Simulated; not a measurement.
**InBMo in the AlB2 type: lattice stability ahead of a resistivity run**

Question: is the lattice of InBMo in the AlB2 type stable, and if so, what are its coupling constant and resistivity?

Calculated with an electronic-structure code; DFT PBE, scalar-relativistic, plane waves, PAW; PAW set soft_1.

The structure was built from a prototype and need not be the compound's stable phase.

## Step 1: Starting point

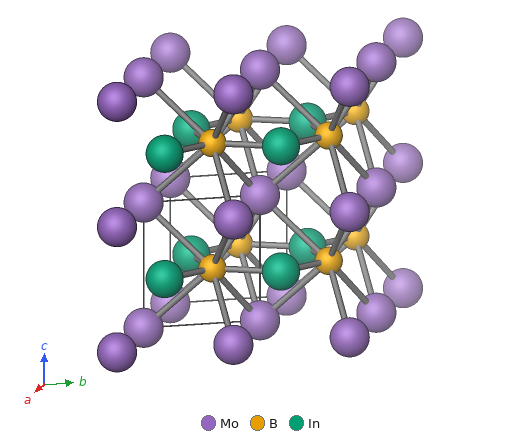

Start, viewed slightly off an axis; molybdenum purple, boron orange, indium teal. 2×2×2 cells are drawn. Bonds to atoms that aren't drawn are left out. Some periodic images of atoms are drawn too.

## Step 2: Relaxing cell and atoms

Lattice constant and positions set the bands and the force constants, so the cell is relaxed first.

input.yaml

```yaml
crystal:
  lattice:
    - [3.7701, 0.0, 0.0]
    - [-1.88505, 3.265, 0.0]
    - [0.0, 0.0, 3.9586]
  atoms:
    - { symbol: Mo, position: [0.0, 0.0, 0.0] }
    - { symbol: B, position: [0.33333333, 0.66666667, 0.5] }
    - { symbol: In, position: [0.66666667, 0.33333333, 0.5] }
kpoints:
  mp_grid: { grid: [9, 9, 8] }
hamiltonian:
  xc: pbe
  pseudopotentials: { kind: paw, paw: { folder: soft_1 } }
scf:
  occupations: { method: gaussian, width: 0.1 }
output:
  forces: true
  stress: true
  eigenvalues: true
relax:
  adjacent_minimum: "off"
  f_tol: 0.005
  max_steps: 80
  cell: { stress_tol: 0.05 }
```

The run is started by

```console
> dft run input.yaml --threads 4 --pin off --max-ram 12288MiB --backend cpu --events-out ev --progress --plain --runs-dir out
```

Numbers of over 12 decimals in the logs are rounded to 6 here.

What it wrote:

```text
Engine: dft, x86_64-unknown-linux-gnu
Pseudopotentials: kind: paw
Pseudopotential: Mo, paw, valence charge 14, recommended cutoff 420 eV (normal), soft_1/Mo.paw
Pseudopotential: B, paw, valence charge 3, recommended cutoff 420 eV (normal), soft_1/B.paw
Pseudopotential: In, paw, valence charge 13, recommended cutoff 420 eV (normal), soft_1/In.paw
Functional definition: PBE
  parameter kappa = 0.804
  parameter beta = 0.066725
  exchange = pbe_x(kappa = kappa, mu = beta*pi^2/3)
  correlation = pbe_c(beta = beta)
Crystal: 3 atoms, lattice volume = 48.728 Å³
Basis set: ecut = 420 eV, 937 PW (Γ), exchange–correlation on 54×54×54 points (8 copies of the dense FFT grid, shifted against one another)
Bands: 19, of which v1, the nominal top of the filled ones, is band 15 counted from 1 (14 counted from 0)
Symmetry: 12 space group operations
Space group: P-6m2 (ITA 187), of the structure as read, at distance tolerance 3.7e-5 Å
k-points: 60 of 648 (time reversal used)
Non-local potential: Mo, projectors of the file, l = 0: 3, l = 1: 2, l = 2: 2, l = 3: 1
Non-local potential: B, projectors of the file, l = 0: 2, l = 1: 2, l = 2: 1
Non-local potential: In, projectors of the file, l = 0: 2, l = 1: 2, l = 2: 2, l = 3: 1
PAW form: soft (Blöchl's): semilocal exchange-correlation on the pseudo side does not see the compensation charge
PAW one-centre angular grid: Mo, 590 points (default); XC on 64 Gauss nodes
PAW one-centre angular grid: B, 110 points (default); XC on 64 Gauss nodes
PAW one-centre angular grid: In, 590 points (default); XC on 64 Gauss nodes
Initial density: superposition of atomic densities (chi_scale 0.1, normalization cell, long waves kept (reshape's long-wave potential 0.00 eV rms))
Initial wavefunctions: pseudopotential atomic-orbital guess
Functional: x = pbe(κ = 0.804, μ = 0.219515), c = pbe(β = 0.066725)
SCF iter   1: F=—  HF=-10709.182751 eV  |F-HF|=—  |Δ(HF+E_count)|=         —  Δρ=1.31e-1  dr2=1.96e1  ethr=3.10e-3  ⟨swp⟩=5.6  Hψ=5189  notcnv=0
preconditioner: auto → Kerker (q_TF=auto, 2.516 Å⁻¹)  [metal: Δε(μ)=0.016 eV  Ē_g=11.455 eV  σ=0.100 eV  W_gap=0.09  n_scr=20 (ndim 8)  ℏωp=25.0 eV  f_vac=0.000  D(μ)=2.76/eV (n_scr^D=22)]
SCF iter   2: F=—  HF=-10705.850331 eV  |F-HF|=—  |Δ(HF+E_count)|=    3.33e0  Δρ=2.19e-2  dr2=1.85e-1  ethr=3.10e-3  ⟨swp⟩=3.0  Hψ=2910  notcnv=0  defer=5
SCF iter   3: F=—  HF=-10705.851172 eV  |F-HF|=—  |Δ(HF+E_count)|=   8.42e-4  Δρ=1.34e-2  dr2=5.22e-2  ethr=6.16e-4  ⟨swp⟩=1.4  Hψ=1653  notcnv=0
SCF iter   4: F=—  HF=-10705.856051 eV  |F-HF|=—  |Δ(HF+E_count)|=   4.88e-3  Δρ=2.06e-3  dr2=2.23e-3  ethr=1.74e-4  ⟨swp⟩=2.9  Hψ=2028  notcnv=0
SCF iter   5: F=—  HF=-10705.855941 eV  |F-HF|=—  |Δ(HF+E_count)|=   1.10e-4  Δρ=6.88e-4  dr2=1.36e-4  ethr=7.42e-6  ⟨swp⟩=2.7  Hψ=1806  notcnv=0
SCF iter   6: F=—  HF=-10705.855947 eV  |F-HF|=—  |Δ(HF+E_count)|=   5.97e-6  Δρ=1.68e-4  dr2=1.26e-5  ethr=4.53e-7  ⟨swp⟩=2.4  Hψ=1896  notcnv=0
SCF iter   7: F=—  HF=-10705.855949 eV  |F-HF|=—  |Δ(HF+E_count)|=   1.99e-6  Δρ=5.47e-5  dr2=1.67e-6  ethr=4.20e-8  ⟨swp⟩=2.1  Hψ=1985  notcnv=0
SCF iter   8: F=-10705.855949 eV  HF=-10705.855949 eV  |F-HF|=3.22e-8  |Δ(HF+E_count)|=   2.92e-7  Δρ=1.05e-5  dr2=8.49e-8  ethr=3.33e-10  ⟨swp⟩=3.4  Hψ=4681  notcnv=0
the search or the solves at the SCF's close seem to have found levels that the self-consistency loop had missed (the run counts 1). By its estimate they hold under 1e-12 electrons; where the run keeps them, the occupations were computed again with them
SCF 1 converged in 8 iterations: F = -10705.855949 eV  dr2 = 8.49e-8
  greatest PAW one-centre occupation: 0.998 electrons in one spin orbital (limit 2), on the Mo atom at site 0 (counted from 0), in its partial waves of l = 0
relax step   1: F+E_penalty+E_count = -10705.85594860 eV  Δ(F+E_penalty+E_count) = +0.000e0 eV  max|allowed force component| = 9.252e-17 eV/Å  Δτ_max = 0.0000 Å  P = -6.235 GPa  Ω = 48.728 Å³  (8 SCF iters, dr2 threshold 1.00e-7 eV, accepted)
Crystal: 3 atoms, lattice volume = 46.335 Å³
Basis set: ecut = 420 eV, 889 PW (Γ), exchange–correlation on 54×54×54 points (8 copies of the dense FFT grid, shifted against one another)
Initial density: handed on by an earlier stage of this run
Initial wavefunctions: those handed on with the density
iter 1 solved again at ethr=4.53e-5 eV; its pass at ethr=3.10e-3 eV (dr2=1.36e-2 eV) is discarded
SCF iter   1: F=—  HF=-10706.076821 eV  |F-HF|=—  |Δ(HF+E_count)|=         —  Δρ=6.22e-3  dr2=1.25e-2  ethr=4.53e-5  ⟨swp⟩=2.0  Hψ=6867  notcnv=0
preconditioner: auto → none  [metal: Δε(μ)=0.003 eV  Ē_g=10.723 eV  σ=0.100 eV  W_gap=0.02  n_scr=8 (ndim 8)  ℏωp=25.6 eV  f_vac=0.000  D(μ)=3.42/eV (n_scr^D=28)]
SCF iter   2: F=—  HF=-10706.074923 eV  |F-HF|=—  |Δ(HF+E_count)|=   1.90e-3  Δρ=2.01e-3  dr2=1.59e-3  ethr=4.18e-5  ⟨swp⟩=2.4  Hψ=1952  notcnv=0
SCF iter   3: F=—  HF=-10706.074794 eV  |F-HF|=—  |Δ(HF+E_count)|=   1.28e-4  Δρ=1.09e-3  dr2=2.62e-4  ethr=5.29e-6  ⟨swp⟩=2.1  Hψ=1404  notcnv=0
SCF iter   4: F=—  HF=-10706.074796 eV  |F-HF|=—  |Δ(HF+E_count)|=   2.36e-6  Δρ=1.93e-4  dr2=5.80e-6  ethr=8.72e-7  ⟨swp⟩=1.6  Hψ=1353  notcnv=0
iter 5 did not close the SCF: its close was put off for the readings that it lacked (scf_convergence_deferred on its scf_iter line)
SCF iter   5: F=-10706.074799 eV  HF=-10706.074799 eV  |F-HF|=2.15e-8  |Δ(HF+E_count)|=   2.18e-6  Δρ=1.49e-5  dr2=6.70e-8  ethr=1.93e-8  ⟨swp⟩=2.6  Hψ=2030  notcnv=0
SCF iter   6: F=-10706.074799 eV  HF=-10706.074799 eV  |F-HF|=6.38e-10  |Δ(HF+E_count)|=   2.27e-9  Δρ=5.36e-6  dr2=5.94e-9  ethr=2.23e-10  ⟨swp⟩=2.4  Hψ=4349  notcnv=0
SCF 2 converged in 6 iterations: F = -10706.074799 eV  dr2 = 5.94e-9
  greatest PAW one-centre occupation: 0.999 electrons in one spin orbital (limit 2), on the Mo atom at site 0 (counted from 0), in its partial waves of l = 0
relax step   2: F+E_penalty+E_count = -10706.07479865 eV  Δ(F+E_penalty+E_count) = -2.189e-1 eV  max|allowed force component| = 2.683e-16 eV/Å  Δτ_max = 0.0000 Å  P = -1.692 GPa  Ω = 46.335 Å³  energy of the carried Pulay correction = +7.102e-4 eV  (6 SCF iters, dr2 threshold 3.00e-7 eV, accepted)
Crystal: 3 atoms, lattice volume = 45.033 Å³
Basis set: ecut = 420 eV, 887 PW (Γ), exchange–correlation on 54×54×54 points (8 copies of the dense FFT grid, shifted against one another)
iter 1 solved again at ethr=1.46e-4 eV; its pass at ethr=3.10e-3 eV (dr2=4.39e-2 eV) is discarded
SCF iter   1: F=—  HF=-10706.281818 eV  |F-HF|=—  |Δ(HF+E_count)|=         —  Δρ=9.90e-3  dr2=4.32e-2  ethr=1.46e-4  ⟨swp⟩=1.0  Hψ=6869  notcnv=0
preconditioner: auto → none  [metal: Δε(μ)=0.025 eV  Ē_g=10.884 eV  σ=0.100 eV  W_gap=0.14  n_scr=8 (ndim 8)  ℏωp=26.0 eV  f_vac=0.000  D(μ)=3.37/eV (n_scr^D=28)]
SCF iter   2: F=—  HF=-10706.275283 eV  |F-HF|=—  |Δ(HF+E_count)|=   6.53e-3  Δρ=2.66e-3  dr2=3.00e-3  ethr=1.44e-4  ⟨swp⟩=1.5  Hψ=1410  notcnv=0
SCF iter   3: F=—  HF=-10706.274758 eV  |F-HF|=—  |Δ(HF+E_count)|=   5.25e-4  Δρ=1.33e-3  dr2=6.70e-4  ethr=1.00e-5  ⟨swp⟩=2.2  Hψ=1492  notcnv=0
SCF iter   4: F=—  HF=-10706.274728 eV  |F-HF|=—  |Δ(HF+E_count)|=   2.96e-5  Δρ=2.05e-4  dr2=6.00e-6  ethr=2.23e-6  ⟨swp⟩=1.7  Hψ=1232  notcnv=0
SCF iter   5: F=—  HF=-10706.274739 eV  |F-HF|=—  |Δ(HF+E_count)|=   1.08e-5  Δρ=3.55e-5  dr2=3.95e-7  ethr=2.00e-8  ⟨swp⟩=2.2  Hψ=1831  notcnv=0
SCF iter   6: F=-10706.274739 eV  HF=-10706.274739 eV  |F-HF|=2.01e-9  |Δ(HF+E_count)|=   1.06e-9  Δρ=8.69e-6  dr2=1.90e-8  ethr=1.00e-9  ⟨swp⟩=5.2  Hψ=4843  notcnv=0
SCF 3 converged in 6 iterations: F = -10706.274739 eV  dr2 = 1.90e-8
relax step   3: F+E_penalty+E_count = -10706.27473878 eV  Δ(F+E_penalty+E_count) = -1.999e-1 eV  max|allowed force component| = 1.234e-16 eV/Å  Δτ_max = 0.0000 Å  P = +0.089 GPa  Ω = 45.033 Å³  energy of the carried Pulay correction = +1.096e-3 eV  (6 SCF iters, dr2 threshold 3.00e-7 eV, accepted)
[...]
relax step   4: F+E_penalty+E_count = -10706.44632981 eV  Δ(F+E_penalty+E_count) = -1.716e-1 eV  max|allowed force component| = 1.110e-16 eV/Å  Δτ_max = 0.0000 Å  P = -0.017 GPa  Ω = 44.337 Å³  energy of the carried Pulay correction = +1.289e-3 eV  (6 SCF iters, dr2 threshold 3.00e-7 eV, accepted)
[...]
relax step   5: F+E_penalty+E_count = -10706.52207945 eV  Δ(F+E_penalty+E_count) = -7.575e-2 eV  max|allowed force component| = 2.344e-16 eV/Å  Δτ_max = 0.0000 Å  P = +1.573 GPa  Ω = 43.376 Å³  energy of the carried Pulay correction = +1.576e-3 eV  (6 SCF iters, dr2 threshold 3.00e-7 eV, accepted)
[...]
relax step   6: F+E_penalty+E_count = -10706.52887601 eV  Δ(F+E_penalty+E_count) = -6.797e-3 eV  max|allowed force component| = 1.604e-16 eV/Å  Δτ_max = 0.0000 Å  P = +0.993 GPa  Ω = 43.280 Å³  energy of the carried Pulay correction = +1.581e-3 eV  (6 SCF iters, dr2 threshold 3.00e-7 eV, accepted)
[...]
relax step   7: F+E_penalty+E_count = -10706.53487320 eV  Δ(F+E_penalty+E_count) = -5.997e-3 eV  max|allowed force component| = 1.249e-16 eV/Å  Δτ_max = 0.0000 Å  P = -0.452 GPa  Ω = 43.746 Å³  energy of the carried Pulay correction = +1.435e-3 eV  (6 SCF iters, dr2 threshold 3.00e-7 eV, accepted)
[...]
relax step   8: F+E_penalty+E_count = -10706.53508365 eV  Δ(F+E_penalty+E_count) = -2.105e-4 eV  max|allowed force component| = 1.295e-16 eV/Å  Δτ_max = 0.0000 Å  P = +0.150 GPa  Ω = 43.587 Å³  energy of the carried Pulay correction = +1.490e-3 eV  (6 SCF iters, dr2 threshold 3.00e-7 eV, accepted)
[...]
relax step   9: F+E_penalty+E_count = -10706.53509087 eV  Δ(F+E_penalty+E_count) = -7.215e-6 eV  max|allowed force component| = 1.419e-16 eV/Å  Δτ_max = 0.0000 Å  P = +0.002 GPa  Ω = 43.625 Å³  energy of the carried Pulay correction = +1.476e-3 eV  (6 SCF iters, dr2 threshold 6.94e-8 eV, accepted)
Basis set: ecut = 420 eV, 875 PW (Γ), exchange–correlation on 54×54×48 points (8 copies of the dense FFT grid, shifted against one another)
Initial wavefunctions: pseudopotential atomic-orbital guess (no wavefunctions were taken with the density)
iter 1 solved again at ethr=2.90e-8 eV; its pass at ethr=3.10e-3 eV (dr2=8.69e-6 eV) is discarded
SCF iter   1: F=—  HF=-10706.535581 eV  |F-HF|=—  |Δ(HF+E_count)|=         —  Δρ=4.93e-4  dr2=4.03e-6  ethr=2.90e-8  ⟨swp⟩=2.9  Hψ=8366  notcnv=0
preconditioner: auto → none  [metal: Δε(μ)=0.062 eV  Ē_g=11.002 eV  σ=0.100 eV  W_gap=0.34  n_scr=8 (ndim 8)  ℏωp=26.4 eV  f_vac=0.000  D(μ)=2.11/eV (n_scr^D=20)]
SCF iter   2: F=—  HF=-10706.535696 eV  |F-HF|=—  |Δ(HF+E_count)|=   1.15e-4  Δρ=2.46e-4  dr2=9.54e-7  ethr=1.34e-8  ⟨swp⟩=1.0  Hψ=1140  notcnv=0
SCF iter   3: F=—  HF=-10706.535743 eV  |F-HF|=—  |Δ(HF+E_count)|=   4.65e-5  Δρ=1.33e-5  dr2=3.43e-8  ethr=3.18e-9  ⟨swp⟩=2.0  Hψ=1461  notcnv=0
SCF iter   4: F=—  HF=-10706.535743 eV  |F-HF|=—  |Δ(HF+E_count)|=   6.86e-8  Δρ=2.34e-6  dr2=1.01e-9  ethr=1.14e-10  ⟨swp⟩=2.0  Hψ=1962  notcnv=0
SCF iter   5: F=—  HF=-10706.535743 eV  |F-HF|=—  |Δ(HF+E_count)|=   1.16e-9  Δρ=5.05e-7  dr2=9.21e-11  ethr=3.38e-12  ⟨swp⟩=2.0  Hψ=1745  notcnv=0
SCF iter   6: F=-10706.535743 eV  HF=-10706.535743 eV  |F-HF|=5.46e-12  |Δ(HF+E_count)|=  2.36e-11  Δρ=1.44e-7  dr2=2.63e-12  ethr=1.00e-12  ⟨swp⟩=5.3  Hψ=4813  notcnv=0
SCF 10 converged in 6 iterations: F = -10706.535743 eV  dr2 = 2.63e-12
relax step  10: F+E_penalty+E_count = -10706.53574262 eV  Δ(F+E_penalty+E_count) = -6.518e-4 eV  max|allowed force component| = 1.419e-16 eV/Å  Δτ_max = 0.0000 Å  P = +0.012 GPa  Ω = 43.625 Å³  stress off target by 4.31e-2 GPa  SCF on the basis re-selected at this cell (its energy is not comparable with the rows above)  (6 SCF iters)
basis re-selected at this cell: Δ(F+E_penalty+E_count) = -6.518e-4 eV, ΔP = +0.010 GPa vs the last step (what re-selecting the basis moved, of the pressure what is left beyond the Pulay correction that the steps carried, after the strain that the cell walked since its last selection, with what the two solves' SCF thresholds leave and, on support functions, any second-order correction that the steps lacked; it is no measure of the basis error at this ecutwfc). The dense FFT grid was sized anew with the basis: this SCF ran on 27×27×24 points, the steps before it on 27×27×27, so part of this shift can come from that change (see relax.cell in the input reference). [rest of the remark cut]
SCF converged after 6 iterations
Free energy (F): -10706.535743 eV
Harris-Foulkes:  -10706.535743 eV  (|F-HF|=5.46e-12)
Internal energy: -10706.525188 eV  (E = F + TS)
E sigma→0 (E₀):  -10706.530465 eV
Entropy (-TS):   -0.010555 eV (-3.518 meV/atom)
Fermi energy:    16.003366 eV
--- Per-component energies (eV) ---
  E_band       = -51.619392
  E_kinetic    = 688.091872
  E_local      = -1849.592423  (includes V_loc(G=0)·N_el)
  E_nonlocal   = 486.862416
  E_hartree    = 705.471552
  E_xc         = -349.902187
  E_vxc        = -345.293923  (∫ρ·V_xc dr)
  E_paw        = -7501.435580  (= ΣΔE_a)
  E_vpaw       = -442.630615  (= ΣTr[D̂ρ^β])
  E_aug_tail   = 0.000202  (compensation charges beyond the density's cutoff)
  E_ewald      = -2886.021039
  E_smearing   = -0.010555  (= −TS)
  E_closure    = -0.000000  (closes the sum)
  Σ components = -10706.535743   (vs F -10706.535743, Δ=0.00e0)
--- Forces (eV/Å), atoms counted from 1 ---
  atom   1  Mo     0.00000000    -0.00000000     0.00000000
  atom   2  B      0.00000000    -0.00000000    -0.00000000
  atom   3  In    -0.00000000     0.00000000     0.00000000
  max |Σ_I F_I| component: 1.30e-16 eV/Å
--- Stress (GPa, compression-positive) ---
        0.039749      -0.000000      -0.000000
       -0.000000       0.039749      -0.000000
       -0.000000      -0.000000      -0.043122
  P = ⅓ Tr σ = 0.0121 GPa (0.121 kbar)
--- Band table (eV; the first three rows and the last of 60) ---
  k-point 0: bands = [... 11 lower, 12.2923, 13.2842, 16.0425, 16.4015, 16.4015, 17.3305, 18.1978, 18.1978]
  k-point 1: bands = [... 11 lower, 12.5247, 13.3677, 15.6717, 15.6717, 15.9142, 16.8934, 18.6218, 18.6218]
  k-point 2: bands = [... 11 lower, 13.1921, 13.1921, 14.6835, 14.6835, 16.0449, 17.0211, 18.1963, 18.1963]
  k-point 59: bands = [... 11 lower, 12.4720, 12.6062, 12.6968, 16.5793, 16.9314, 17.6086, 17.9492, 18.5324]
--- Relaxed structure (9 steps of the walk, 9 accepted, 1 SCFs on fresh bases) ---
  F+E_penalty+E_count = -10706.53574262 eV   max|allowed force component| = 1.419e-16 eV/Å   (the final SCF, on the basis selected at the relaxed cell)
  cell:  # Å, volume = 43.6252 Å³
    - [4.019533, 0, 0.0]
    - [-2.009766, 3.481017, 0.0]
    - [0.0, 0.0, 3.117856]
  atoms:
    - { symbol: Mo, position: [0, 0, 0.0] }
    - { symbol: B, position: [0.333333, 0.666667, 0.500000] }
    - { symbol: In, position: [0.666667, 0.333333, 0.500000] }
```

It took 5.3 s on 4 threads of AMD EPYC 9B45 (Zen 5), shared host; peak memory 0.49 GiB.

The steps of the relaxation:

```tsv
step	energy less that of the first step (eV)	largest force component (eV/Å)	pressure (GPa)	volume (Å³)
1	0.0000	0.0000	-6.24	48.73
2	-0.2188	0.0000	-1.69	46.34
3	-0.4188	0.0000	0.09	45.03
4	-0.5904	0.0000	-0.02	44.34
5	-0.6661	0.0000	1.57	43.38
6	-0.6729	0.0000	0.99	43.28
7	-0.6789	0.0000	-0.45	43.75
8	-0.6791	0.0000	0.15	43.59
9	-0.6791	0.0000	0.00	43.63
10*	-0.6798	0.0000	0.01	43.63
```

Relaxation steps marked * repeat the geometry before them on a plane-wave basis chosen anew for their cell, so energy and pressure can jump there.

The run keeps the 12 symmetry operations that it works with, so distortions that break them were not tested.

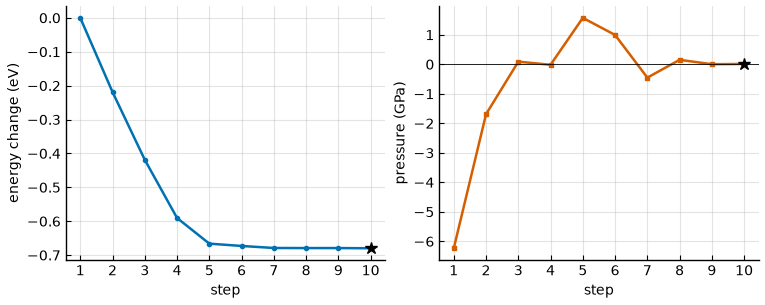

Energy and pressure along the relaxation. Stars mark steps on a basis chosen anew.

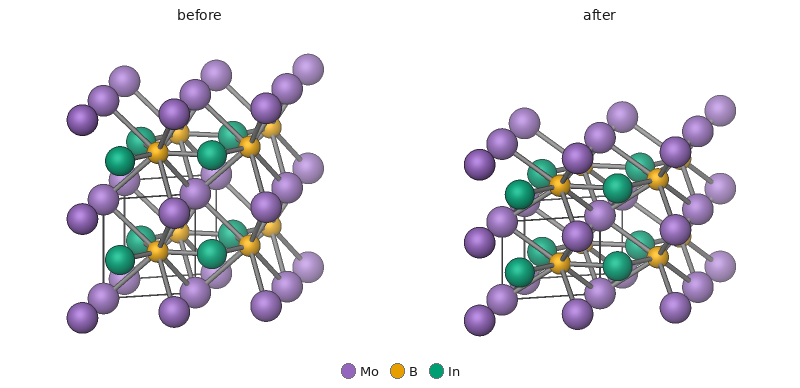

The structure before and after the relaxation, drawn at the same scale. Bonds to atoms that aren't drawn are left out.

```tsv
cell as run	before	after	change
a (Å)	3.770	4.020	+6.6 %
b (Å)	3.770	4.020	+6.6 %
c (Å)	3.959	3.118	-21.2 %
volume (Å³/atom)	16.24	14.54	-10.5 %
```

The relaxed structure:

```xyz
3
Lattice="4.0195 0.0000 0.0000 -2.0098 3.4810 0.0000 0.0000 0.0000 3.1179" Properties=species:S:1:pos:R:3 pbc="T T T"
Mo    0.0000    0.0000    0.0000
B     0.0000    2.3207    1.5589
In    2.0098    1.1603    1.5589
```

This step gave:

```
pressure          : 0.01213 GPa
volume per atom   : 14.54 Å³/atom
metallic on mesh  : yes
gap on the k-mesh : 0 eV
```

The largest force is now zero by symmetry and the largest stress component 0.043 GPa.

## Step 3: Relaxing cell and atoms

The cell moved far, so the relaxation is started again from the new cell to confirm it.

input.yaml, the sections that differ from step 2:

```yaml
crystal:
  lattice:
    - [4.0195326956, 0.0, 0.0]
    - [-2.0097663478, 3.4810174257, 0.0]
    - [0.0, 0.0, 3.1178560315]
  atoms:
    - { symbol: Mo, position: [0.0, 0.0, 0.0] }
    - { symbol: B, position: [0.3333333333, 0.6666666667, 0.5] }
    - { symbol: In, position: [0.6666666667, 0.3333333333, 0.5] }
kpoints:
  mp_grid: { grid: [9, 9, 10] }
# hamiltonian, scf, output, relax: as in step 2
```

What it wrote:

```text
[the first part of the log is left out]
  E_vxc        = -345.283162  (∫ρ·V_xc dr)
  E_paw        = -7501.446580  (= ΣΔE_a)
  E_vpaw       = -442.644157  (= ΣTr[D̂ρ^β])
  E_aug_tail   = 0.000203  (compensation charges beyond the density's cutoff)
  E_ewald      = -2885.830600
  E_smearing   = -0.012516  (= −TS)
  E_closure    = 0.000000  (closes the sum)
  Σ components = -10706.530915   (vs F -10706.530915, Δ=0.00e0)
[...]
--- Stress (GPa, compression-positive) ---
       -0.001478      -0.000000       0.000000
       -0.000000      -0.001478       0.000000
        0.000000       0.000000       0.005780
  P = ⅓ Tr σ = 0.0009 GPa (0.009 kbar)
--- Band table (eV; the first three rows and the last of 72) ---
[...]
--- Relaxed structure (4 steps of the walk, 4 accepted, 1 SCFs on fresh bases) ---
[...]
cell:  # Å, volume = 43.6441 Å³
    - [4.014721, 0.0, 0.0]
    - [-2.007361, 3.476851, 0.0]
    - [0.0, 0.0, 3.126688]
  atoms:
    - { symbol: Mo, position: [0, 0, 0.0] }
    - { symbol: B, position: [0.333333, 0.666667, 0.5] }
    - { symbol: In, position: [0.666667, 0.333333, 0.5] }
```

Elapsed: 2.9 s, on 4 threads; peak memory 0.48 GiB.

The steps of the relaxation:

```tsv
step	energy less that of the first step (eV)	largest force component (eV/Å)	pressure (GPa)	volume (Å³)
1	0.0000	0.0000	0.02	43.63
2	0.0000	0.0000	-0.15	43.68
3	-0.0001	0.0000	0.05	43.63
4	-0.0001	0.0000	0.00	43.64
5	-0.0001	0.0000	0.00	43.64
```

The log counts 1 steps on a newly chosen plane-wave basis, not all of them marked here; energy and pressure can jump at such steps.

```tsv
conventional cell, symmetrised	before	after	change
a (Å)	4.020	4.015	-0.1 %
b (Å)	4.020	4.015	-0.1 %
c (Å)	3.118	3.127	+0.3 %
volume (Å³/atom)	14.54	14.55	+0.0 %
```

Final coordinates:

```cif
data_structure
_symmetry_space_group_name_H-M 'P 1'
_symmetry_Int_Tables_number 1
_cell_length_a 4.0147
_cell_length_b 4.0147
_cell_length_c 3.1267
_cell_angle_alpha 90.000
_cell_angle_beta 90.000
_cell_angle_gamma 120.000
_cell_volume 43.64
loop_
_atom_site_label
_atom_site_type_symbol
_atom_site_fract_x
_atom_site_fract_y
_atom_site_fract_z
_atom_site_occupancy
Mo1 Mo 0.00000 0.00000 0.00000 1
B2 B 0.33333 0.66667 0.50000 1
In3 In 0.66667 0.33333 0.50000 1
```

Numbers from this step:

```
pressure        : 9.41e-4 GPa
volume per atom : 14.55 Å³/atom
```

The largest force is now zero by symmetry and the largest stress component 0.0058 GPa.

(Part 1 of 3 ends here.)

[Logs are printed without paths, hosts, clocks, repeated set-up lines and the standing remarks that a program may print on its own settings, such as how far it seeks lower states.]

[Hosts, paths, dates, database ids (printed as entryN), source tags and the programs' standing remarks are cut or masked in the printed files.]
